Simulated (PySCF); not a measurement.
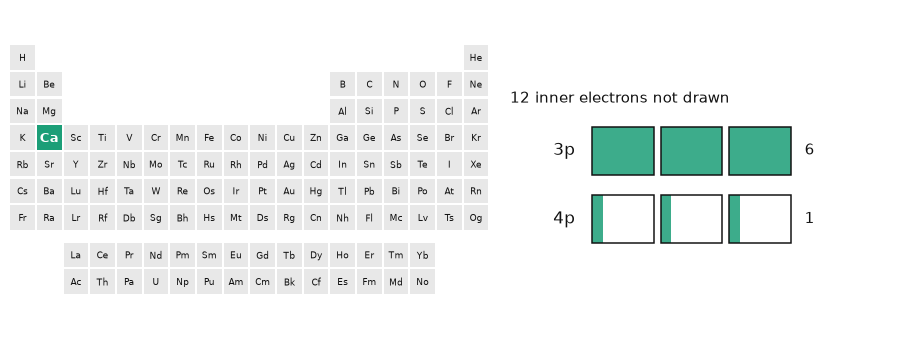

Figure 1. Left, the place of calcium in the periodic table; right, the outer shells of the nominal configuration: a box for each of the 2l + 1 orbitals, shaded by the share of the shell that is filled, with the electron count at the right.

## Run report: Ca⁺, atomic calculation

System: Ca⁺, configuration 1s2 2s2 2p6 3s2 3p6 4p1, multiplicity 2.
Method: unrestricted LDA, def2-TZVPPD, non-relativistic, point nucleus (PySCF).

## Input
```python
from pyscf import gto, scf, dft, mp, cc
import basis_set_exchange as bse
mol = gto.M(atom="Ca 0 0 0", charge=1, spin=1, symmetry="D2h",
            basis=gto.basis.parse(bse.get_basis("def2-TZVPPD", elements=["Ca"], fmt="nwchem")))
mf = dft.UKS(mol, xc="LDA,VWN")
mf.irrep_nelec = {'Ag': (3, 3), 'B1u': (2, 2), 'B2u': (3, 2), 'B3u': (2, 2)}
mf.kernel()
```

The script is an equivalent of what the driver set up; the driver started from orbitals of its own, so the log can be shorter than this script's would be, and it computed the properties (radii, ⟨L²⟩, response) afterwards. It held the occupations shell by shell, which the script's counts by irreducible representation don't always enforce.

## Log (extracts)
```
damping factor = 0
level_shift factor = 0
DIIS = <class 'pyscf.scf.diis.CDIIS'>
diis_start_cycle = 1
diis_space = 10
diis_damp = 0
SCF conv_tol = 1e-09
SCF conv_tol_grad = None
number electrons alpha = 10  beta = 9
XC functionals = LDA,VWN
    P. A. M. Dirac.,  Math. Proc. Cambridge Philos. Soc. 26, 376 (1930)
    F. Bloch.,  Z. Phys. 57, 545 (1929)
    S. H. Vosko, L. Wilk, and M. Nusair.,  Can. J. Phys. 58, 1200 (1980)
cycle= 1 E= -675.378724059102  delta_E= -0.00674  |g|= 0.0101  |ddm|= 0.207
cycle= 2 E= -675.378741389409  delta_E= -1.73e-05  |g|= 0.00272  |ddm|= 0.0107
cycle= 3 E= -675.378743800315  delta_E= -2.41e-06  |g|= 0.00107  |ddm|= 0.00459
cycle= 4 E= -675.378744176663  delta_E= -3.76e-07  |g|= 5.44e-06  |ddm|= 0.00119
cycle= 5 E= -675.378744176707  delta_E= -4.38e-11  |g|= 2.32e-07  |ddm|= 4.19e-05
converged SCF energy = -675.378744176707  <S^2> = 0.75001687  2S+1 = 2.0000169
```

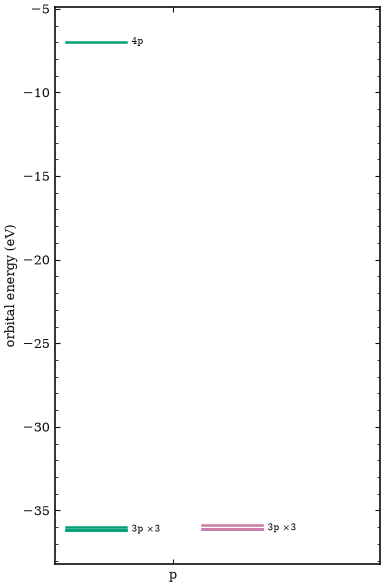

Figure 2. Orbital energies of the mean field, from the top down to −36.2 eV, by angular momentum, α spin at the left of each column and β at the right; ×n counts the orbitals under one label. Empty levels that the record names by l alone aren't drawn. The highest filled orbital is 4p α at −6.96 eV, the lowest empty one s α at −9.75 eV.

## Results in brief

- outcome: converged
- total energy: −675.378744 hartree
- kinetic energy: 675.747140 hartree
- ⟨S²⟩: 0.750
- ⟨L²⟩: 2.00
- SCF iterations: 5
- hardware: 1 CPU thread, shared host
- CPU time: 0.56 s (integrals apart)

## Notes

The driver held the occupations shell by shell, and empty s and d levels lie below the filled 4p. This is not the ground configuration of the species.
